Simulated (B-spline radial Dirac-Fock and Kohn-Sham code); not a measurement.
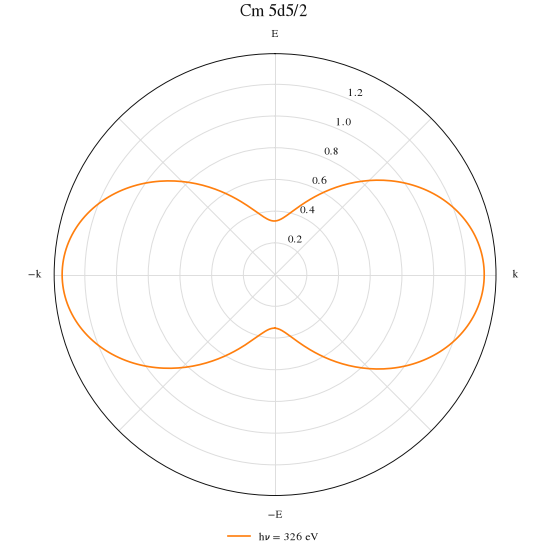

Angular distribution of photoelectrons from O5 (5d5/2) in the plane of the polarisation E (up) and the photon direction k (right), relative to an isotropic one. The figure is for the curium atom. Computed with a B-spline radial atomic code: a Dirac–Hartree–Slater potential; 1 + βP₂(cos θ) + (δ + γ cos²θ) sin θ cos φ with E1 and E1–E2 terms. Open shells are averaged over j.

At 326 eV, β = −0.662, γ = 0.037 and δ = −0.012. At 326 eV the emission 45° forward of E is 1.0 times that 45° backward, and the lobe peaks 90° from E away from k.
